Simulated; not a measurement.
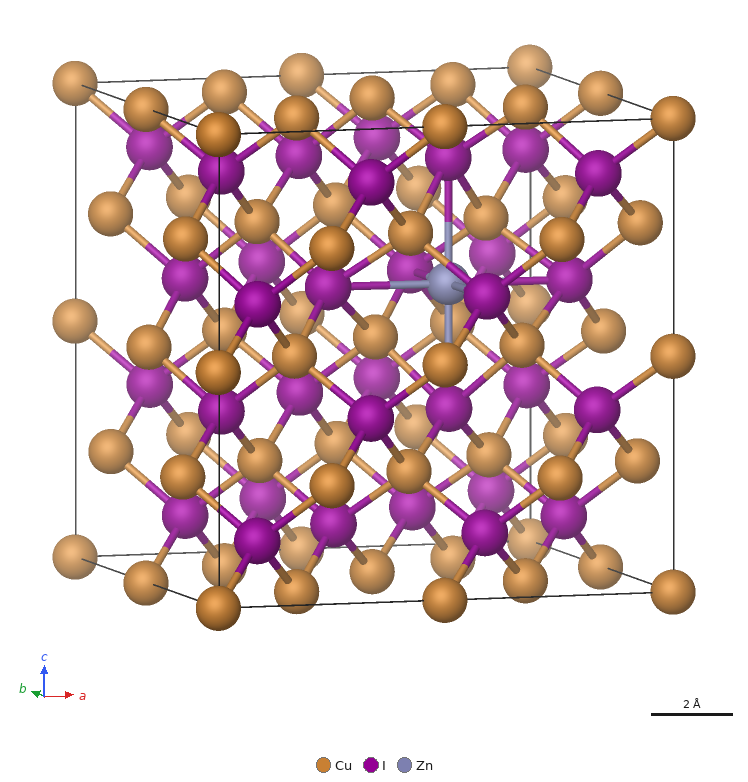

*The structure as given in the input (ball-and-stick view of the cell of the calculation, seen slightly off an axis). An atom can appear more than once, as a periodic image.*

**Single-point calculation of Cu32ZnI32**

System: Cu32ZnI32 (defect cell, 65 atoms in the cell).
Method: DFT, r2SCAN, PAW, plane waves.

Output
```
Pseudopotentials: kind: paw
Functional definition: r2SCAN
  parameter k0 = 0.174
  parameter k1 = 0.065
  parameter a1 = 4.9479
  exchange = r2scan_x(k0 = k0, k1 = k1, a1 = a1)
  correlation = r2scan_c
Crystal: 65 atoms, lattice volume = 1677.384 Å³
Basis set: ecut = 500 eV, 42691 PW (Γ), exchange–correlation on 360×360×360 points (64 copies of the dense FFT grid, shifted against one another)
Bands: 699, of which v1, the nominal top of the filled ones, is band 582 counted from 1 (581 counted from 0)
Symmetry: 1 space group operations
k-points: 1
Non-local potential: Cu, projectors of the file, l = 0: 3, l = 1: 2, l = 2: 3, l = 3: 1
Non-local potential: I, projectors of the file, l = 0: 2, l = 1: 2, l = 2: 2, l = 3: 2
Non-local potential: Zn, projectors of the file, l = 0: 2, l = 1: 2, l = 2: 3, l = 3: 1
PAW form: soft (Blöchl's): semilocal exchange-correlation on the pseudo side does not see the compensation charge
PAW frozen core: Cu, regenerated for the run's functional (the file was generated under x = pbe(κ = 0.804, μ = 0.2195149727645171), c = pbe(β = 0.06672455060314922))
PAW frozen core: I, regenerated for the run's functional (the file was generated under x = pbe(κ = 0.804, μ = 0.2195149727645171), c = pbe(β = 0.06672455060314922))
PAW frozen core: Zn, regenerated for the run's functional (the file was generated under x = pbe(κ = 0.804, μ = 0.2195149727645171), c = pbe(β = 0.06672455060314922))
PAW one-centre angular grid: Cu, 590 points (default); XC on 160 Gauss nodes
PAW one-centre angular grid: I, 590 points (default); XC on 160 Gauss nodes
PAW one-centre angular grid: Zn, 590 points (default); XC on 261 of its mesh's 2673 points in the sphere
Initial density: superposition of atomic densities (neutral atoms: chi_scale 0, normalization atom), corrected by the library's trained network
Initial wavefunctions: pseudopotential atomic-orbital guess
Functional: x = r2scan, c = r2scan; τ floored in thin density (d = 2e-4 eV/Å³)
SCF iter   1: F=—  HF=-456432.412159 eV  |F-HF|=—  |Δ(HF+E_count)|=         —  Δρ=2.36e-2  dr2=5.72e0  dr2_τ=3.94e-2  ethr=1.77e-3  ⟨swp⟩=7.0  Hψ=2873  notcnv=0  defer=44
preconditioner: auto → Resta (q_TF=auto, 2.567 Å⁻¹)  ε∞=6.1  [insulator: Δε(μ)=1.716 eV  Ē_g=9.697 eV  σ=0.010 eV  W_gap=1.00  n_scr=460 (ndim 8)  ℏωp=22.0 eV  f_vac=0.155  D(μ)=0.00/eV (n_scr^D=0)  ε∞_Penn≈6.1]
SCF iter   2: F=—  HF=-456432.188731 eV  |F-HF|=—  |Δ(HF+E_count)|=   2.23e-1  Δρ=1.12e-2  dr2=1.13e0  dr2_τ=4.51e-2  ethr=4.92e-4  ⟨swp⟩=3.0  Hψ=1379  notcnv=0  defer=113
SCF iter   3: F=—  HF=-456431.618450 eV  |F-HF|=—  |Δ(HF+E_count)|=   5.70e-1  Δρ=5.38e-3  dr2=3.44e-1  dr2_τ=2.32e-3  ethr=9.73e-5  ⟨swp⟩=3.0  Hψ=1174  notcnv=0  defer=113
SCF iter   4: F=—  HF=-456431.552918 eV  |F-HF|=—  |Δ(HF+E_count)|=   6.55e-2  Δρ=8.93e-4  dr2=1.47e-2  dr2_τ=5.03e-4  ethr=2.95e-5  ⟨swp⟩=2.0  Hψ=1070  notcnv=0  defer=113
SCF iter   5: F=—  HF=-456431.560095 eV  |F-HF|=—  |Δ(HF+E_count)|=   7.18e-3  Δρ=6.21e-4  dr2=4.89e-3  dr2_τ=7.95e-5  ethr=1.26e-6  ⟨swp⟩=3.0  Hψ=855  notcnv=0  defer=113
SCF iter   6: F=—  HF=-456431.555327 eV  |F-HF|=—  |Δ(HF+E_count)|=   4.77e-3  Δρ=5.47e-4  dr2=3.57e-3  dr2_τ=3.18e-5  ethr=4.20e-7  ⟨swp⟩=2.0  Hψ=1362  notcnv=0  defer=113
SCF iter   7: F=—  HF=-456431.561891 eV  |F-HF|=—  |Δ(HF+E_count)|=   6.56e-3  Δρ=2.08e-4  dr2=6.01e-4  dr2_τ=7.10e-6  ethr=3.06e-7  ⟨swp⟩=2.0  Hψ=1172  notcnv=0  defer=113
SCF iter   8: F=—  HF=-456431.554910 eV  |F-HF|=—  |Δ(HF+E_count)|=   6.98e-3  Δρ=9.35e-5  dr2=1.03e-4  dr2_τ=9.13e-7  ethr=5.17e-8  ⟨swp⟩=2.0  Hψ=1168  notcnv=0  defer=113
SCF iter   9: F=—  HF=-456431.564290 eV  |F-HF|=—  |Δ(HF+E_count)|=   9.38e-3  Δρ=3.68e-5  dr2=1.80e-5  dr2_τ=1.41e-7  ethr=8.85e-9  ⟨swp⟩=2.0  Hψ=1168  notcnv=0  defer=113
SCF iter  10: F=—  HF=-456431.564291 eV  |F-HF|=—  |Δ(HF+E_count)|=   2.09e-7  Δρ=2.74e-5  dr2=9.04e-6  dr2_τ=7.49e-8  ethr=1.55e-9  ⟨swp⟩=2.0  Hψ=1168  notcnv=0  defer=113
SCF iter  11: F=—  HF=-456431.564290 eV  |F-HF|=—  |Δ(HF+E_count)|=   6.29e-7  Δρ=1.63e-5  dr2=3.26e-6  dr2_τ=2.62e-8  ethr=7.76e-10  ⟨swp⟩=2.0  Hψ=766  notcnv=0  defer=113
SCF iter  12: F=—  HF=-456431.564290 eV  |F-HF|=—  |Δ(HF+E_count)|=   1.48e-7  Δρ=9.30e-6  dr2=1.01e-6  dr2_τ=4.82e-9  ethr=2.80e-10  ⟨swp⟩=2.0  Hψ=1148  notcnv=0  defer=113
SCF iter  13: F=-456431.564290 eV  HF=-456431.564290 eV  |F-HF|=2.94e-8  |Δ(HF+E_count)|=   9.13e-8  Δρ=2.17e-6  dr2=7.71e-8  dr2_τ=6.66e-10  ethr=8.59e-12  ⟨swp⟩=12.0  Hψ=4375  notcnv=0
SCF 1 converged in 13 iterations: F = -456431.564290 eV  dr2 = 7.71e-8
  greatest PAW one-centre occupation: 1.000 electrons in one spin orbital (limit 2), on the Cu atom at site 23 (counted from 0), in its partial waves of l = 0
```

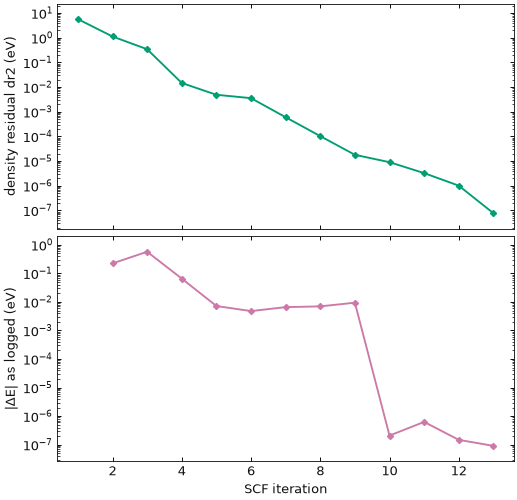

*Convergence of the self-consistent field: density residual dr2 and size of the energy change against the SCF iteration.*

The residual falls at every step.

```
NSCF: frozen V_eff on 1 k-points
SCF converged after 13 iterations
Free energy (F): -456431.564290 eV
Harris-Foulkes:  -456431.564290 eV  (|F-HF|=2.94e-8)
Internal energy: -456431.564290 eV  (E = F + TS)
E sigma→0 (E₀):  -456431.564290 eV
Fermi energy:    10.603144 eV
--- Per-component energies (eV) ---
  E_band       = -28044.263389
  E_kinetic    = 15814.167683
  E_local      = -240856.411843  (includes V_loc(G=0)·N_el)
  E_nonlocal   = 10849.058544
  E_hartree    = 112311.156197
  E_xc         = -6613.513045
  E_vxc        = -8413.018280  (∫ρ·V_xc dr)
  E_paw        = -210817.129654  (= ΣΔE_a)
  E_vpaw       = -30595.797685  (= ΣTr[D̂ρ^β])
  E_aug_tail   = 0.003540  (compensation charges beyond the density's cutoff)
  E_vtau       = 535.509007  (kinetic-family band-sum trace: ∫τ·v_τ [+ j·A + Jᵃ·Aᵃ] dr)
  E_ewald      = -137111.415334
  E_core_change = -7.480378  (= ΣΔE_core)
  E_smearing   = -0.000000  (= −TS)
  E_closure    = -0.000000  (closes the sum)
  Σ components = -456431.564290   (vs F -456431.564290, Δ=0.00e0)
--- Forces (eV/Å), atoms counted from 1 ---
  atom   1  Cu     0.00047411    -0.00545821     0.00086081
  atom   2  Cu    -0.00008116     0.00167440    -0.01583027
  atom   3  Cu     0.00914716     0.00726436     0.00511858
  atom   4  Cu    -0.00205414     0.00490927    -0.01213533
  atom   5  Cu    -0.02103777    -0.00032327    -0.00251330
  atom   6  Cu    -0.00540055    -0.00887458    -0.00623768
  atom   7  Cu    -0.01402032     0.00912066    -0.00635167
  atom   8  Cu     0.03781438    -0.01302636     0.03932997
  atom   9  Cu    -0.00276668    -0.01034505    -0.00332614
  atom  10  Cu    -0.01074780    -0.01389605    -0.01073674
  atom  11  Cu     0.00157882    -0.00711839    -0.00233958
  atom  12  Cu     0.00372348     0.00250625     0.00516893
  atom  13  Cu     0.00974030    -0.00813194    -0.00219464
  atom  14  Cu    -0.02874619     0.01791534     0.02249878
  atom  15  Cu     0.01232937     0.00581757    -0.00196683
  atom  16  Cu     0.01192051     0.00860663     0.01843936
  atom  17  Cu    -0.00448749    -0.00443259    -0.00350149
  atom  18  Cu     0.00676670     0.00554243     0.01054655
  atom  19  Cu     0.01314383     0.00693248     0.01128621
  atom  20  Cu    -0.00874777     0.01074408     0.00942131
  atom  21  Cu     0.00996563     0.00802252     0.00557438
  atom  22  Cu     0.00567599     0.00319129     0.00371264
  atom  23  Cu     0.00730511     0.00906875    -0.01109984
  atom  24  Cu    -0.00689333    -0.02045706    -0.00590168
  atom  25  Cu    -0.00365413    -0.00746510    -0.00157634
  atom  26  Cu    -0.00322554    -0.00805775     0.00620692
  atom  27  Cu    -0.00192291    -0.00494278     0.00035467
  atom  28  Cu    -0.00013036     0.00496055     0.01111330
  atom  29  Cu    -0.00965612    -0.01441207    -0.01355203
  atom  30  Cu     0.02288163     0.01845970    -0.02529361
  atom  31  Cu     0.00672035     0.00051810     0.00423325
  atom  32  Cu     0.01650811     0.00924053     0.01453803
  atom  33  I      0.00170598     0.00281931     0.00358058
  atom  34  I      0.00627330    -0.00026969    -0.00436877
  atom  35  I     -0.00438267     0.00238365    -0.00755952
  atom  36  I      0.00465092     0.01009722    -0.00009676
  atom  37  I      0.00111817     0.00088022     0.01297606
  atom  38  I      0.00256244    -0.05753377     0.00083764
  atom  39  I     -0.00350888     0.00859510     0.01049859
  atom  40  I     -0.01753392     0.06073517    -0.02045524
  atom  41  I     -0.00596660     0.00119375     0.00932564
  atom  42  I     -0.04904833     0.00470469    -0.00290317
  atom  43  I      0.00270021     0.00614736    -0.00404638
  atom  44  I     -0.00892124     0.00222452    -0.01197714
  atom  45  I      0.00465985    -0.00478294     0.00457315
  atom  46  I      0.06182388     0.00262628     0.00946390
  atom  47  I      0.00064322    -0.00143983    -0.00732511
  atom  48  I     -0.01369120    -0.02124706    -0.00526090
  atom  49  I      0.01329545     0.02231681     0.01661170
  atom  50  I     -0.00326807    -0.00819767     0.00130906
  atom  51  I     -0.00981704    -0.00717147    -0.01320691
  atom  52  I      0.01196848    -0.01610330     0.00188606
  atom  53  I      0.00207267    -0.00673312    -0.00729838
  atom  54  I     -0.01200243     0.02087480    -0.01085138
  atom  55  I     -0.00355658    -0.01323944     0.01316315
  atom  56  I     -0.01631620     0.00038989    -0.01684826
  atom  57  I      0.00356802    -0.00200063    -0.00403986
  atom  58  I     -0.00103326     0.00202356     0.00806424
  atom  59  I     -0.00311873     0.00704945     0.00026617
  atom  60  I     -0.00812897    -0.00369863    -0.00227283
  atom  61  I      0.00094260     0.00518324    -0.04968301
  atom  62  I      0.00873844     0.00596498     0.05705923
  atom  63  I     -0.01198633    -0.00116077    -0.00667709
  atom  64  I     -0.00424864    -0.02218232    -0.01259589
  atom  65  Zn    -0.00231829    -0.00800704    -0.00599761
  max |Σ_I F_I| component: 3.91e-6 eV/Å
--- Band table (eV) ---
  k-point 0: bands = ["-106.4978", "-106.4977", "-106.4972", "-106.4963", "-106.4963", "-106.4956", "-106.4932", "-106.4929", "-106.4921", "-106.4887", ... 489 levels left out ..., "7.0850", "7.0935", "7.1154", "7.1160", "7.1168", "7.1209", "7.1226", "7.1229", "7.2344", "7.2367", "7.2368", "7.2537", "7.2542", "7.2545", "7.2967", "7.3028", "7.3040", "7.3312", "7.3444", "7.3449", "7.3555", "7.3662", "7.3667", "7.3690", "7.3702", "7.3743", "7.3814", "7.3816", "7.3902",
      "7.5018", "7.5174", "7.5179", "7.5221", "7.5280", "7.5280", "7.5849", "7.5856", "7.5862", "7.5910", "7.5933", "7.5935", "7.7111", "7.7139", "7.7143", "7.7524", "7.7573", "7.7573", "7.7709", "7.7710", "7.7731", "7.8595", "7.8626", "7.8663", "7.8664", "7.8873", "7.8885", "7.9281", "7.9287", "7.9301", "7.9708", "7.9708", "7.9868", "7.9887", "7.9892", "8.0000", "8.0134", "8.0148", "8.0414", "8.2767",
      "8.2772", "8.3201", "8.3206", "8.3276", "8.3281", "8.4122", "8.4547", "8.4556", "8.5173", "8.5177", "8.5210", "8.8592", "8.8592", "9.8313", "11.3750", "11.5923", "11.7185", "11.7263", "11.9746", "12.0772", "12.0774", "12.2198", "12.3081", "12.3385", "12.3392", "12.3925", "12.3941", "12.4402", "12.4585", "12.4596", "12.5424", "12.6151", "12.6159", "12.6563", "12.7116", "12.7126", "12.7905", "12.8255", "12.8261", "12.9385",
      "13.0025", "13.0047", "13.0125", "13.0130", "13.0406", "13.0604", "13.0626", "13.1096", "13.1317", "13.1326", "13.1341", "13.4455", "13.4658", "13.4669", "13.5207", "13.8017", "13.8036", "13.8686", "13.9144", "13.9829", "13.9839", "14.0282", "14.0285", "14.0627", "14.1039", "14.1051", "14.1438", "14.1611", "14.2172", "14.2175", "14.3543", "14.3750", "14.3755", "14.4868", "14.4877", "14.5222", "14.5952", "14.5956", "14.6674", "14.6677",
      "14.8134", "14.8168", "14.8743", "14.8971", "14.9394", "14.9400", "14.9903", "14.9911", "15.0180", "15.0337", "15.0963", "15.0971", "15.1624", "15.1635", "15.1849", "15.2083", "15.2647", "15.2652", "15.3452", "15.3468", "15.3813", "15.3823", "15.5631", "15.5636", "15.6143", "15.6162", "15.6381", "15.7636", "15.8940", "15.8945", "16.0137", "16.0164", "16.1228", "16.2383", "16.3515", "16.5062", "16.5064", "16.5269", "16.5613", "16.5627",
      "16.5825", "16.5835", "16.6111", "16.7837", "16.7842", "16.7898", "16.8041", "16.8507", "16.8514", "17.0114", "17.0574"]
--- Löwdin populations: 65 sites ---
  site symbol       q [e]
     0     Cu     18.5234
     1     Cu     18.5224
     2     Cu     18.5232
     3     Cu     18.5206
     4     Cu     18.5224
     5     Cu     18.5198
     6     Cu     18.5206
     7     Cu     18.5583
     8     Cu     18.5225
     9     Cu     18.5198
    10     Cu     18.5234
    11     Cu     18.5225
    12     Cu     18.5207
    13     Cu     18.5576
    14     Cu     18.5233
    15     Cu     18.5207
    16     Cu     18.5236
    17     Cu     18.5235
    18     Cu     18.5237
    19     Cu     18.5210
    20     Cu     18.5236
    21     Cu     18.5211
    22     Cu     18.5210
    23     Cu     18.5631
    24     Cu     18.5226
    25     Cu     18.5207
    26     Cu     18.5234
    27     Cu     18.5234
    28     Cu     18.5198
    29     Cu     18.5576
    30     Cu     18.5226
    31     Cu     18.5206
    32      I     17.2926
    33      I     17.2895
    34      I     17.2925
    35      I     17.2894
    36      I     17.2894
    37      I     17.3071
    38      I     17.2894
    39      I     17.3102
    40      I     17.2894
    41      I     17.3058
    42      I     17.2924
    43      I     17.2896
    44      I     17.2897
    45      I     17.3085
    46      I     17.2927
    47      I     17.2901
    48      I     17.2891
    49      I     17.2928
    50      I     17.2915
    51      I     17.2916
    52      I     17.2927
    53      I     17.2919
    54      I     17.2911
    55      I     17.2922
    56      I     17.2896
    57      I     17.2896
    58      I     17.2923
    59      I     17.2927
    60      I     17.3056
    61      I     17.3087
    62      I     17.2897
    63      I     17.2900
    64     Zn     11.6434
  spilling = 0.005236 (of n_electrons = 1164.000000)
```

This output came from the following input.

Input
```yaml
crystal:
  lattice:
    - [11.881670, 0.000000, 0.000000]
    - [0.000000, 11.881670, 0.000000]
    - [0.000000, 0.000000, 11.881670]
  atoms:
    - { symbol: Cu, position: [0.999472, 0.003332, 0.999273] }
    - { symbol: Cu, position: [0.999275, 0.003685, 0.497261] }
    - { symbol: Cu, position: [0.998373, 0.505108, 0.998158] }
    - { symbol: Cu, position: [0.005340, 0.506391, 0.495903] }
    - { symbol: Cu, position: [0.497591, 0.003693, 0.999104] }
    - { symbol: Cu, position: [0.496809, 0.998625, 0.496634] }
    - { symbol: Cu, position: [0.496207, 0.506289, 0.005201] }
    - { symbol: Cu, position: [0.501506, 0.500241, 0.501253] }
    - { symbol: Cu, position: [0.249796, 0.251311, 0.999043] }
    - { symbol: Cu, position: [0.244688, 0.250718, 0.496461] }
    - { symbol: Cu, position: [0.249140, 0.753723, 0.999346] }
    - { symbol: Cu, position: [0.249552, 0.753004, 0.496814] }
    - { symbol: Cu, position: [0.752362, 0.249933, 0.004969] }
    - { symbol: Cu, position: [0.746935, 0.255958, 0.501810] }
    - { symbol: Cu, position: [0.751180, 0.752241, 0.998266] }
    - { symbol: Cu, position: [0.752452, 0.759078, 0.494988] }
    - { symbol: Cu, position: [0.249690, 0.003739, 0.249460] }
    - { symbol: Cu, position: [0.248758, 0.002790, 0.750690] }
    - { symbol: Cu, position: [0.248617, 0.505003, 0.248398] }
    - { symbol: Cu, position: [0.243328, 0.506778, 0.752850] }
    - { symbol: Cu, position: [0.750923, 0.002811, 0.248550] }
    - { symbol: Cu, position: [0.752990, 0.996589, 0.752833] }
    - { symbol: Cu, position: [0.753121, 0.506822, 0.243148] }
    - { symbol: Cu, position: [0.744246, 0.498851, 0.744091] }
    - { symbol: Cu, position: [0.999230, 0.251233, 0.249533] }
    - { symbol: Cu, position: [0.005145, 0.249975, 0.752189] }
    - { symbol: Cu, position: [0.999656, 0.753778, 0.248881] }
    - { symbol: Cu, position: [0.998495, 0.752230, 0.750993] }
    - { symbol: Cu, position: [0.496672, 0.250772, 0.244616] }
    - { symbol: Cu, position: [0.501842, 0.255811, 0.746667] }
    - { symbol: Cu, position: [0.496956, 0.753043, 0.249279] }
    - { symbol: Cu, position: [0.495403, 0.758954, 0.752059] }
    - { symbol: I, position: [0.124050, 0.126956, 0.123806] }
    - { symbol: I, position: [0.124164, 0.124717, 0.623643] }
    - { symbol: I, position: [0.123411, 0.628658, 0.123180] }
    - { symbol: I, position: [0.123982, 0.631147, 0.623790] }
    - { symbol: I, position: [0.623776, 0.124737, 0.123943] }
    - { symbol: I, position: [0.624938, 0.113251, 0.624759] }
    - { symbol: I, position: [0.624045, 0.631173, 0.123715] }
    - { symbol: I, position: [0.623048, 0.643295, 0.622680] }
    - { symbol: I, position: [0.370737, 0.377764, 0.123969] }
    - { symbol: I, position: [0.359155, 0.378576, 0.624741] }
    - { symbol: I, position: [0.372953, 0.878043, 0.123871] }
    - { symbol: I, position: [0.370618, 0.878129, 0.623582] }
    - { symbol: I, position: [0.877350, 0.377836, 0.123594] }
    - { symbol: I, position: [0.889080, 0.376803, 0.622498] }
    - { symbol: I, position: [0.874621, 0.877446, 0.123215] }
    - { symbol: I, position: [0.877536, 0.877847, 0.623611] }
    - { symbol: I, position: [0.374016, 0.127794, 0.373792] }
    - { symbol: I, position: [0.375010, 0.128917, 0.872072] }
    - { symbol: I, position: [0.375071, 0.626139, 0.374878] }
    - { symbol: I, position: [0.373566, 0.628369, 0.874312] }
    - { symbol: I, position: [0.872219, 0.128975, 0.374882] }
    - { symbol: I, position: [0.874353, 0.127411, 0.874136] }
    - { symbol: I, position: [0.874658, 0.628400, 0.373237] }
    - { symbol: I, position: [0.871119, 0.624838, 0.870912] }
    - { symbol: I, position: [0.124205, 0.377789, 0.370471] }
    - { symbol: I, position: [0.123891, 0.377769, 0.877101] }
    - { symbol: I, position: [0.124131, 0.878038, 0.372798] }
    - { symbol: I, position: [0.123434, 0.877454, 0.874452] }
    - { symbol: I, position: [0.624976, 0.378622, 0.358991] }
    - { symbol: I, position: [0.622674, 0.376650, 0.888906] }
    - { symbol: I, position: [0.623757, 0.878192, 0.370341] }
    - { symbol: I, position: [0.623786, 0.877826, 0.877289] }
    - { symbol: Zn, position: [0.623272, 0.377614, 0.623253] }
  symmetry: { detect: false }
kpoints:
  mp_grid: { grid: [1, 1, 1], shift: [0.25, 0.25, 0.25] }
hamiltonian:
  xc: r2scan
scf:
  occupations: { method: fermi_dirac, width: 0.01 }
output:
  forces: true
  eigenvalues: true
  populations: true
  eigenstates: { kpoints: [[0.25, 0.25, 0.25]], e_range: [-6.0, 6.0], localisation: true }
```

Command:
```bash
dft run in.yaml --threads 4 --pin off --max-ram 42750MiB --runs-dir r --events-out ev --progress --plain --backend cuda --devices 0, --max-vram 37GiB
```

Summary

| quantity | value |
| --- | --- |
| outcome | converged |
| electrons treated | 1164 |
| free energy | −456431.5643 eV |
| Fermi energy | 10.603 eV |
| largest force (length of the vector) | 0.066 eV/Å |
| hardware | 1 × NVIDIA H100 80GB HBM3, 4 threads of AMD EPYC, 45 GiB of memory available, shared host |
| wall time | 16 s (CPU time 31 s) |
| peak memory | 4.4 GiB |

The k-point mesh is coarse for a cell of this size, so the results may not be converged.
